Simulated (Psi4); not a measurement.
# Interaction calculation of C$_{2}$H$_{8}$ (part 1 of 3)

The run: interaction calculation of C$_{2}$H$_{8}$. Method and program: SAPT(DFT)/6-31+G*, RHF (Psi4 1.11).

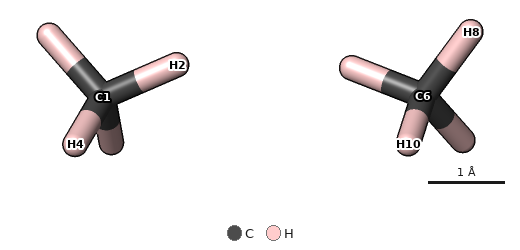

**Figure 1.** The structure as given in the input (stick view, seen on its broad side; atoms are numbered from 1 in the order of the input). Bond lengths as drawn: C–H 1.09 Å.

Results in brief

- outcome: converged
- SCF energy: −80.390783 hartree
- basis functions: 54
- hardware: 1 thread of AMD EPYC (Zen 3), 24 GiB of memory available, shared host
- wall time: 22 s
- peak memory: 0.54 GiB

Input file (c2h8.inp)
```
memory 1600 mb

molecule dimer {
  0 1
  C     -0.000020     0.000020    -0.000020
  H      0.158980    -0.243180     1.050180
  H     -1.006720     0.395220    -0.132920
  H      0.119680    -0.899480    -0.603320
  H      0.728080     0.747420    -0.313920
  --
  0 1
  C      2.503990     0.266550     3.423690
  H      1.758720     0.800130     2.834450
  H      2.126110     0.112850     4.434080
  H      3.422100     0.852060     3.464390
  H      2.709020    -0.698750     2.961710
  units angstrom
  symmetry c1
  no_reorient
  no_com
}

set basis 6-31+G*
set reference rhf
set scf_type df
set freeze_core true
set sapt_dft_functional pbe0
set sapt_dft_grac_shift_a 0.136
set sapt_dft_grac_shift_b 0.17

result, w = energy('sapt(dft)', return_wfn=True)
```

Run as:
```bash
psi4 c2h8.inp c2h8.out -n 1
```

What the program printed
```
Psi4 1.11 release

         ---------------------------------------------------------
                            SAPT(DFT) Procedure

         ---------------------------------------------------------

Warning! The default value of SAPT_DFT_EXCH_DISP_SCALE_SCHEME has changed from DISP to FIXED. Please be careful comparing results with earlier versions.

  ==> Algorithm <==

   SAPT DFT Functional             PBE0
   Monomer A GRAC Shift        0.136000
   Monomer B GRAC Shift        0.170000
   Delta HF                        True
   JK Algorithm                      DF

   Required computations:
     HF   (Dimer)
     HF   (Monomer A)
     HF   (Monomer B)
     DFT  (Monomer A)
     DFT  (Monomer B)

   => Loading Basis Set <=

    Name: 6-31+G*
    Role: ORBITAL
    Keyword: BASIS

         ---------------------------------------------------------
                         SAPT(DFT): delta HF Dimer
         ---------------------------------------------------------
                                   SCF
                              RHF Reference
                        1 Threads,   1525 MiB Core
         ---------------------------------------------------------

  ==> Geometry <==

    Molecular point group: c1
    Full point group: C1

    Geometry (in Angstrom), charge = 0, multiplicity = 1:

       Center              X                  Y                   Z               Mass
    ------------   -----------------  -----------------  -----------------  -----------------
         C           -0.000020000000     0.000020000000    -0.000020000000    12.000000000000
         H            0.158980000000    -0.243180000000     1.050180000000     1.007825032230
         H           -1.006720000000     0.395220000000    -0.132920000000     1.007825032230
         H            0.119680000000    -0.899480000000    -0.603320000000     1.007825032230
         H            0.728080000000     0.747420000000    -0.313920000000     1.007825032230
         C            2.503990000000     0.266550000000     3.423690000000    12.000000000000
         H            1.758720000000     0.800130000000     2.834450000000     1.007825032230
         H            2.126110000000     0.112850000000     4.434080000000     1.007825032230
         H            3.422100000000     0.852060000000     3.464390000000     1.007825032230
         H            2.709020000000    -0.698750000000     2.961710000000     1.007825032230

  Running in c1 symmetry.

  Rotational constants: A =      2.64149  B =      0.05696  C =      0.05696 [cm^-1]
  Rotational constants: A =  79189.93442  B =   1707.65591  C =   1707.65359 [MHz]
  Nuclear repulsion =   39.350272452934547

  Charge       = 0
  Multiplicity = 1
  Electrons    = 20
  Nalpha       = 10
  Nbeta        = 10

  ==> Algorithm <==

  SCF Algorithm Type is DF.
  DIIS enabled.
  MOM disabled.
  Fractional occupation disabled.
  Guess Type is SAD.
  Energy threshold   = 1.00e-08
  Density threshold  = 1.00e-08
  Integral threshold = 1.00e-12

  ==> Primary Basis <==

  Basis Set: 6-31+G*
    Blend: 6-31+G*
    Number of shells: 32
    Number of basis functions: 54
    Number of Cartesian functions: 54
    Spherical Harmonics?: false
    Max angular momentum: 2

   => Loading Basis Set <=

    Name: (6-31+G* AUX)
    Role: JKFIT
    Keyword: DF_BASIS_SCF

  ==> Integral Setup <==

  DFHelper Memory: AOs need 0.010 GiB; user supplied 1.118 GiB.
  SCF_SUBTYPE=INCORE selected. In-core MEM_DF algorithm will be used.
  Using in-core AOs.

  ==> MemDFJK: Density-Fitted J/K Matrices <==

    J tasked:                   Yes
    K tasked:                   Yes
    wK tasked:                   No
    Memory [MiB]:              1144
    Algorithm:                 Core
    Schwarz Cutoff:           1E-12
    Mask sparsity (%):       3.5665
    Fitting Condition:        1E-10

   => Auxiliary Basis Set <=

  Basis Set: (6-31+G* AUX)
    Blend: HEAVY-AUG-CC-PVDZ-JKFIT
    Number of shells: 128
    Number of basis functions: 402
    Number of Cartesian functions: 402
    Spherical Harmonics?: false
    Max angular momentum: 3

  Minimum eigenvalue in the overlap matrix is 1.1452445649E-02.
  Reciprocal condition number of the overlap matrix is 1.7857456942E-03.
    Using symmetric orthogonalization.

  ==> Pre-Iterations <==

  SCF Guess: Superposition of Atomic Densities via on-the-fly atomic UHF (no occupation information).

   -------------------------
    Irrep   Nso     Nmo
   -------------------------
     A         54      54
   -------------------------
    Total      54      54
   -------------------------

  ==> Iterations <==

                           Total Energy        Delta E     RMS |[F,P]|

   @DF-RHF iter SAD:   -79.29167569497429   -7.92917e+01   0.00000e+00
   @DF-RHF iter   1:   -80.29150497463205   -9.99829e-01   7.66560e-03 ADIIS/DIIS
   @DF-RHF iter   2:   -80.37584023473350   -8.43353e-02   3.10726e-03 ADIIS/DIIS
   @DF-RHF iter   3:   -80.38995447879599   -1.41142e-02   4.80294e-04 ADIIS/DIIS
   @DF-RHF iter   4:   -80.39077182813838   -8.17349e-04   5.70025e-05 DIIS
   @DF-RHF iter   5:   -80.39078310369780   -1.12756e-05   2.92696e-06 DIIS
   @DF-RHF iter   6:   -80.39078313229788   -2.86001e-08   1.99913e-07 DIIS
   @DF-RHF iter   7:   -80.39078313242017   -1.22284e-10   2.44284e-08 DIIS
   @DF-RHF iter   8:   -80.39078313242251   -2.34479e-12   5.56980e-09 DIIS
  Energy and wave function converged.

  ==> Post-Iterations <==

    Orbital Energies [Eh]
    ---------------------

    Doubly Occupied:

       1A    -11.209614     2A    -11.209471     3A     -0.945320
       4A     -0.942959     5A     -0.554031     6A     -0.547003
       7A     -0.546703     8A     -0.545851     9A     -0.545533
      10A     -0.538733

    Virtual:

      11A      0.086018    12A      0.102838    13A      0.110884
      14A      0.111895    15A      0.139751    16A      0.142809
      17A      0.144868    18A      0.190836    19A      0.308605
      20A      0.326472    21A      0.334073    22A      0.337479
      23A      0.347832    24A      0.378561    25A      0.412395
      26A      0.440128    27A      0.854294    28A      0.855709
      29A      0.861403    30A      0.862597    31A      0.867132
      32A      0.885044    33A      1.186980    34A      1.201590
      35A      1.208344    36A      1.215762    37A      1.224343
      38A      1.254869    39A      1.315706    40A      1.329199
      41A      1.375690    42A      1.412678    43A      1.940604
      44A      1.940767    45A      1.941656    46A      1.946774
      47A      2.612224    48A      2.614194    49A      2.617267
      50A      2.619940    51A      2.621769    52A      2.634068
      53A      4.632512    54A      4.642987

    Final Occupation by Irrep:
              A
    DOCC [    10 ]
    NA   [    10 ]
    NB   [    10 ]

  @DF-RHF Final Energy:   -80.39078313242251

   => Energetics <=

    Nuclear Repulsion Energy =             39.3502724529345471
    One-Electron Energy =                -184.3116787890019737
    Two-Electron Energy =                  64.5706232036449137
    Total Energy =                        -80.3907831324225128

Computation Completed

Properties will be evaluated at   0.000000,   0.000000,   0.000000 [a0]

Properties computed using the SCF density matrix

 Multipole Moments:

 ------------------------------------------------------------------------------------
     Multipole            Electronic (a.u.)      Nuclear  (a.u.)        Total (a.u.)
 ------------------------------------------------------------------------------------

 L = 1.  Multiply by 2.5417464519 to convert [e a0] to [Debye]
 Dipole X            :        -47.3169929           47.3183453            0.0013524
 Dipole Y            :         -5.0376029            5.0374240           -0.0001788
 Dipole Z            :        -64.6971785           64.6979297            0.0007512
 Magnitude           :                                                    0.0015574

 ------------------------------------------------------------------------------------

	total time  =          1 seconds =       0.02 minutes

   => Loading Basis Set <=

    Name: 6-31+G*
    Role: ORBITAL
    Keyword: BASIS

         ---------------------------------------------------------
                       SAPT(DFT): delta HF Monomer A
         ---------------------------------------------------------
                                   SCF
                              RHF Reference
                        1 Threads,   1525 MiB Core
         ---------------------------------------------------------

  ==> Geometry <==

    Molecular point group: c1
    Full point group: C1

    Geometry (in Angstrom), charge = 0, multiplicity = 1:

       Center              X                  Y                   Z               Mass
    ------------   -----------------  -----------------  -----------------  -----------------
         C           -0.000020000000     0.000020000000    -0.000020000000    12.000000000000
         H            0.158980000000    -0.243180000000     1.050180000000     1.007825032230
         H           -1.006720000000     0.395220000000    -0.132920000000     1.007825032230
         H            0.119680000000    -0.899480000000    -0.603320000000     1.007825032230
         H            0.728080000000     0.747420000000    -0.313920000000     1.007825032230
      Gh(C)           2.503990000000     0.266550000000     3.423690000000    12.000000000000
      Gh(H)           1.758720000000     0.800130000000     2.834450000000     1.007825032230
      Gh(H)           2.126110000000     0.112850000000     4.434080000000     1.007825032230
      Gh(H)           3.422100000000     0.852060000000     3.464390000000     1.007825032230
      Gh(H)           2.709020000000    -0.698750000000     2.961710000000     1.007825032230

  Running in c1 symmetry.

  Rotational constants: A =      2.64149  B =      0.05696  C =      0.05696 [cm^-1]
  Rotational constants: A =  79189.93442  B =   1707.65591  C =   1707.65359 [MHz]
  Nuclear repulsion =   13.439764271567618

  Charge       = 0
  Multiplicity = 1
  Electrons    = 10
  Nalpha       = 5
  Nbeta        = 5

   => Loading Basis Set <=

    Name: (6-31+G* AUX)
    Role: JKFIT
    Keyword: DF_BASIS_SCF

  Using user-supplied JK object.

Re-using passed JK object instead of rebuilding
  ==> Integral Setup <==

  Minimum eigenvalue in the overlap matrix is 1.1452445649E-02.
  Reciprocal condition number of the overlap matrix is 1.7857456942E-03.
    Using symmetric orthogonalization.

  ==> Iterations <==

                           Total Energy        Delta E     RMS |[F,P]|

   @DF-RHF iter SAD:   -39.64033112844966   -3.96403e+01   0.00000e+00
   @DF-RHF iter   1:   -40.14577201703304   -5.05441e-01   5.43523e-03 ADIIS/DIIS
   @DF-RHF iter   2:   -40.18804068669289   -4.22687e-02   2.21457e-03 ADIIS/DIIS
   @DF-RHF iter   3:   -40.19519953041358   -7.15884e-03   3.38472e-04 ADIIS/DIIS
   @DF-RHF iter   4:   -40.19560736754773   -4.07837e-04   4.00819e-05 DIIS
   @DF-RHF iter   5:   -40.19561292361508   -5.55607e-06   2.01147e-06 DIIS
   @DF-RHF iter   6:   -40.19561293731088   -1.36958e-08   1.28217e-07 DIIS
   @DF-RHF iter   7:   -40.19561293735880   -4.79261e-11   1.12766e-08 DIIS
   @DF-RHF iter   8:   -40.19561293735931   -5.04485e-13   1.58279e-09 DIIS
  Energy and wave function converged.

  ==> Post-Iterations <==

    Final Occupation by Irrep:
              A
    DOCC [     5 ]
    NA   [     5 ]
    NB   [     5 ]

  @DF-RHF Final Energy:   -40.19561293735931

   => Energetics <=

    Nuclear Repulsion Energy =             13.4397642715676184
    One-Electron Energy =                 -79.6844244095236434
    Two-Electron Energy =                  26.0490472005967248
    Total Energy =                        -40.1956129373593072

Computation Completed

Properties will be evaluated at   0.000000,   0.000000,   0.000000 [a0]

Properties computed using the SCF density matrix

 Multipole Moments:

 ------------------------------------------------------------------------------------
     Multipole            Electronic (a.u.)      Nuclear  (a.u.)        Total (a.u.)
 ------------------------------------------------------------------------------------

 L = 1.  Multiply by 2.5417464519 to convert [e a0] to [Debye]
 Dipole X            :         -0.0017418           -0.0001890           -0.0019307
 Dipole Y            :         -0.0006537            0.0001890           -0.0004648
 Dipole Z            :         -0.0017678           -0.0001890           -0.0019567
 Magnitude           :                                                    0.0027879

 ------------------------------------------------------------------------------------

	total time  =          0 seconds =       0.00 minutes

   => Loading Basis Set <=

    Name: 6-31+G*
    Role: ORBITAL
    Keyword: BASIS

         ---------------------------------------------------------
                       SAPT(DFT): delta HF Monomer B
         ---------------------------------------------------------
                                   SCF
                              RHF Reference
                        1 Threads,   1525 MiB Core
         ---------------------------------------------------------

  ==> Geometry <==

    Molecular point group: c1
    Full point group: C1

    Geometry (in Angstrom), charge = 0, multiplicity = 1:

       Center              X                  Y                   Z               Mass
    ------------   -----------------  -----------------  -----------------  -----------------
      Gh(C)          -0.000020000000     0.000020000000    -0.000020000000    12.000000000000
      Gh(H)           0.158980000000    -0.243180000000     1.050180000000     1.007825032230
      Gh(H)          -1.006720000000     0.395220000000    -0.132920000000     1.007825032230
      Gh(H)           0.119680000000    -0.899480000000    -0.603320000000     1.007825032230
      Gh(H)           0.728080000000     0.747420000000    -0.313920000000     1.007825032230
         C            2.503990000000     0.266550000000     3.423690000000    12.000000000000
         H            1.758720000000     0.800130000000     2.834450000000     1.007825032230
         H            2.126110000000     0.112850000000     4.434080000000     1.007825032230
         H            3.422100000000     0.852060000000     3.464390000000     1.007825032230
         H            2.709020000000    -0.698750000000     2.961710000000     1.007825032230

  Running in c1 symmetry.

  Rotational constants: A =      2.64149  B =      0.05696  C =      0.05696 [cm^-1]
  Rotational constants: A =  79189.93442  B =   1707.65591  C =   1707.65359 [MHz]
  Nuclear repulsion =   13.439752093546904

  Charge       = 0
  Multiplicity = 1
  Electrons    = 10
  Nalpha       = 5
  Nbeta        = 5

  ==> Iterations <==

                           Total Energy        Delta E     RMS |[F,P]|

   @DF-RHF iter SAD:   -39.64032916835018   -3.96403e+01   0.00000e+00
   @DF-RHF iter   1:   -40.14577022068437   -5.05441e-01   5.43525e-03 ADIIS/DIIS
   @DF-RHF iter   2:   -40.18803982678642   -4.22696e-02   2.21455e-03 ADIIS/DIIS
   @DF-RHF iter   3:   -40.19519890634123   -7.15908e-03   3.38472e-04 ADIIS/DIIS
   @DF-RHF iter   4:   -40.19560677190133   -4.07866e-04   4.00854e-05 DIIS
   @DF-RHF iter   5:   -40.19561232847992   -5.55658e-06   2.00369e-06 DIIS
   @DF-RHF iter   6:   -40.19561234199082   -1.35109e-08   1.26099e-07 DIIS
   @DF-RHF iter   7:   -40.19561234203582   -4.50058e-11   1.09573e-08 DIIS
   @DF-RHF iter   8:   -40.19561234203628   -4.61853e-13   1.59792e-09 DIIS
  Energy and wave function converged.

  ==> Post-Iterations <==

    Final Occupation by Irrep:
              A
    DOCC [     5 ]
    NA   [     5 ]
    NB   [     5 ]

  @DF-RHF Final Energy:   -40.19561234203628

   => Energetics <=

    Nuclear Repulsion Energy =             13.4397520935469039
    One-Electron Energy =                 -79.6844156458682846
    Two-Electron Energy =                  26.0490512102851035
    Total Energy =                        -40.1956123420362843

Computation Completed

Properties will be evaluated at   0.000000,   0.000000,   0.000000 [a0]

Properties computed using the SCF density matrix

 Multipole Moments:

 ------------------------------------------------------------------------------------
     Multipole            Electronic (a.u.)      Nuclear  (a.u.)        Total (a.u.)
 ------------------------------------------------------------------------------------

 L = 1.  Multiply by 2.5417464519 to convert [e a0] to [Debye]
 Dipole X            :        -47.3169537           47.3185343            0.0015806
 Dipole Y            :         -5.0366381            5.0372351            0.0005970
 Dipole Z            :        -64.6956961           64.6981187            0.0024226
 Magnitude           :                                                    0.0029536

 ------------------------------------------------------------------------------------

	total time  =          0 seconds =       0.00 minutes

         ---------------------------------------------------------
                        SAPT(DFT): delta HF Segment

         ---------------------------------------------------------

  ==> Preparing SAPT Data Cache <==

   => Auxiliary Basis Set <=
```
